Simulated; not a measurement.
# Neighbours in InBi, shell by shell

InBi in the tetragonal space group P4/mmm, with a = 3.563 Å and c = 4.318 Å. Cell and atoms were relaxed with LDA.

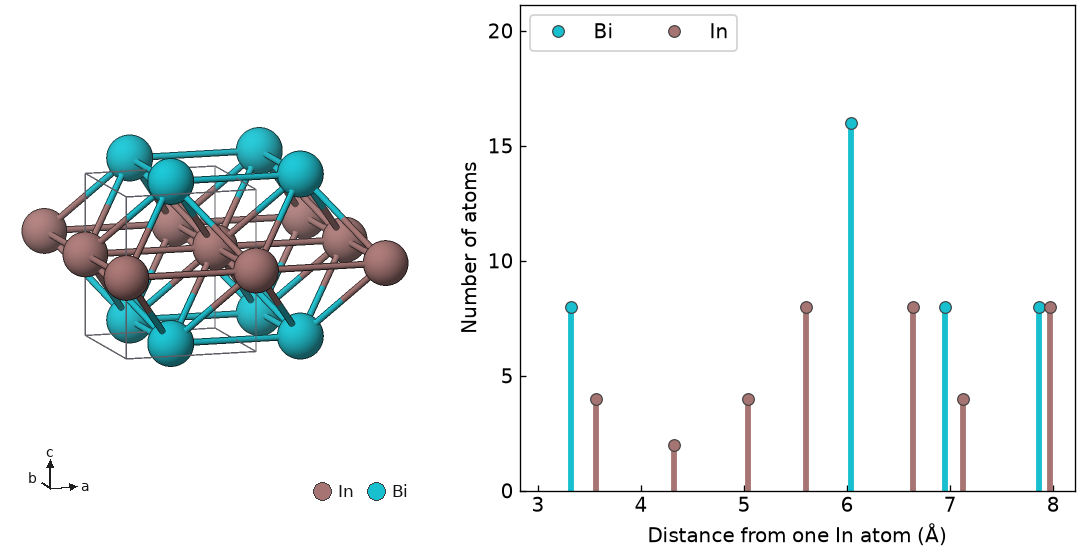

Counting outward from one In, the atoms come in shells: 8 Bi at 3.32 Å, 4 In at 3.56 Å, 2 In at 4.32 Å and 4 In at 5.04 Å. These are the distances at which a pair distribution function of the crystal peaks. The nearest other In atoms lie 3.56 Å away, 1.07 times as far as the first shell.

```
distance (Å)  element  atoms
       3.318       Bi      8
       3.563       In      4
       4.318       In      2
       5.039       In      4
       5.599       In      8
       6.034       Bi     16
       6.636       In      8
       6.950       Bi      8
       7.127       In      4
       7.861       Bi      8
       7.968       In      8
```

This arrangement was built for the calculation; it isn't taken from a measured crystal.

Measured cost: 16 s on 4 threads of Arm Neoverse V2, shared host (cell relaxation, LDA, InBi, 2 atoms, k-mesh 10×10×8, cutoff 420 eV).
